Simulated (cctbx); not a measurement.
# What bonding does to the structure factors of BaOsO₃

BaOsO₃, cubic, space group Pm3̄m (No. 221), with a = 4.037 Å. Static structure factors of the conventional cell, from a PBE density from GPAW (a 550 eV cutoff and 5 × 5 × 5 k-points), are set against those of free spherical atoms at the same places. The geometry is the one relaxed with PBE. The right panel gives the relative changes of the structure factors for X-rays and for electrons, without the weakest reflections.

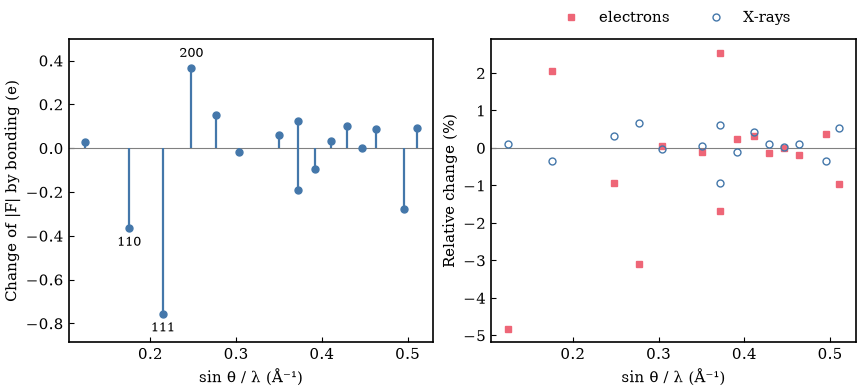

Among the reflections shown the largest change is on 111: |F| goes from 3.38 to 2.63 e, a change of −22.3 %. Past 0.35 Å⁻¹ no reflection shown changes by more than 0.28 e. The outer electrons, which bonding moves, are spread out in space, so they scatter to low angles; the compact cores rule the rest. Electrons feel the nuclei and the electrons together, and at low angles the two nearly cancel, so the same change of density weighs more: for electrons the structure factor of 100 changes by −4.8 %, for X-rays by 0.1 %.

| reflection | d (Å) | free atoms (e) | crystal (e) | change (e) |
| --- | --- | --- | --- | --- |
| 100 | 4.037 | 27.36 | 27.39 | 0.030 |
| 110 | 2.855 | 106.32 | 105.95 | −0.364 |
| 111 | 2.331 | 3.38 | 2.63 | −0.755 |
| 200 | 2.019 | 116.70 | 117.07 | 0.365 |
| 210 | 1.806 | 23.03 | 23.18 | 0.151 |
| 211 | 1.648 | 91.12 | 91.10 | −0.019 |
| 220 | 1.427 | 100.14 | 100.21 | 0.062 |
| 221 | 1.346 | 20.48 | 20.61 | 0.126 |

The structure is taken as given: this run doesn't tell whether it is the form that the compound takes at room conditions.

Values given without a source come from calculations.

Measured cost of this study's runs, whether or not they are used above (BaOsO3), on shared hosts:

| program | run | level | atoms | k-mesh | cutoff | hardware | wall time |
| --- | --- | --- | --- | --- | --- | --- | --- |
| GPAW | SCF and density | PBE | 5 | 5×5×5 | 550 eV | 4 MPI ranks of Arm Neoverse V2 | 7.5 s |
| cctbx | structure factors | – | – | – | – | 1 thread of Arm Neoverse V2 | 0.23 s |

Each time is that of one step. Some steps read the files of earlier runs, which need not all be listed here.
